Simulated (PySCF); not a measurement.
GeF (doublet)

```xyz
2

Ge    0.0000    0.0000   -0.3596
F     0.0000    0.0000    1.3994
```

Theory: PBE0/cc-pVTZ(-PP), non-relativistic Hamiltonian with scalar-relativistic core potentials where named, at a bond length of 1.759 Å in PySCF 2.14.0.

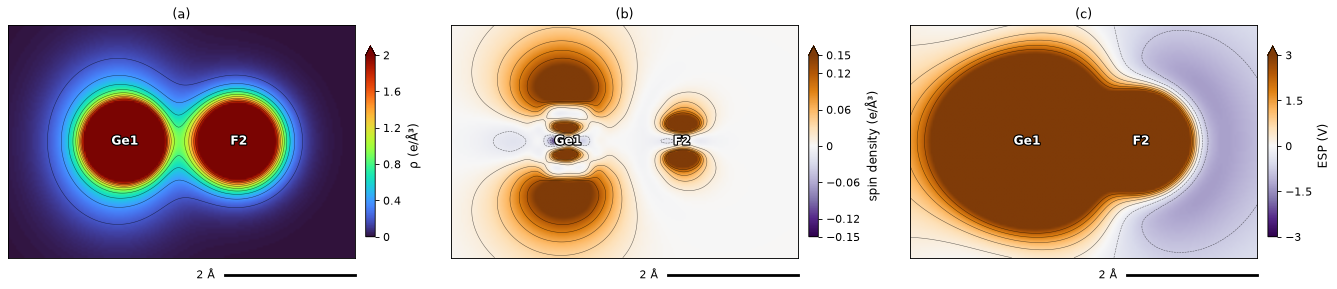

Figure 1. (a) total electron density; (b) spin density; (c) electrostatic potential on a plane that holds the molecular axis.

Read the bonding off the picture.

Answer. The plane passes through Ge and F nuclei. Ge–F (1.76 Å): the density is about 0.92 e/Å³ at the midpoint. The unpaired spin (1 electron) lies mostly on Ge1 (about 0.9), in electrons by Hirshfeld's partition. In this plane, outside the dense part of the molecule, the potential is most negative (−1.3 V) near F2.

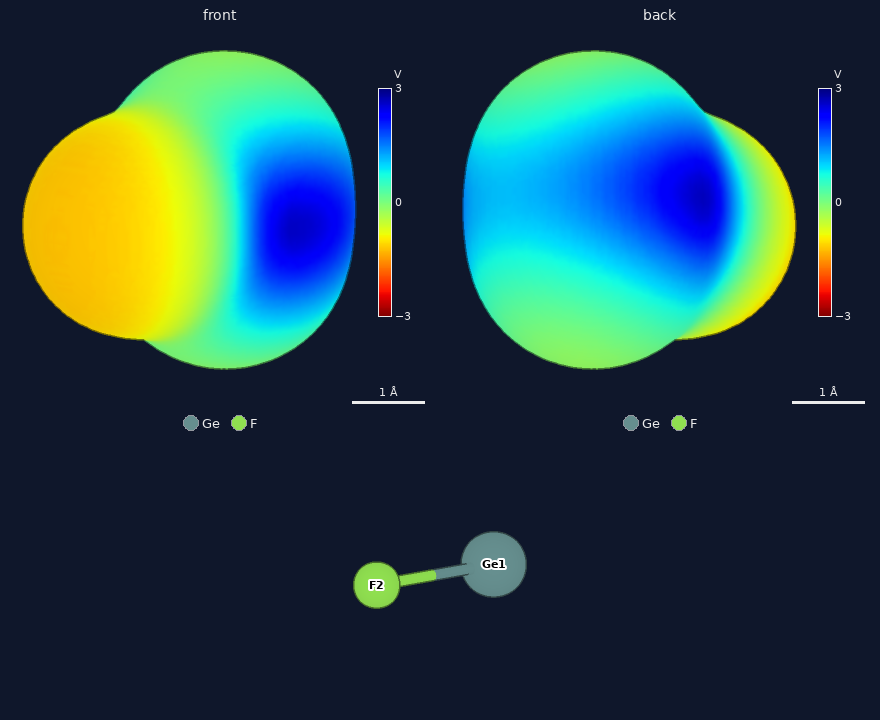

Figure 2. The electrostatic potential painted on the density surface at 0.002 e/bohr³, seen from the front and from behind; the colour scale runs from red (negative) to blue (positive). The bare structure is drawn below in the same view.

Describe the electrostatic potential map.

Answer. The most negative region (about −1.2 V, or −28 kcal/mol for a unit charge) lies over F2, the most positive (about +2.6 V, or +60 kcal/mol for a unit charge) over Ge1.
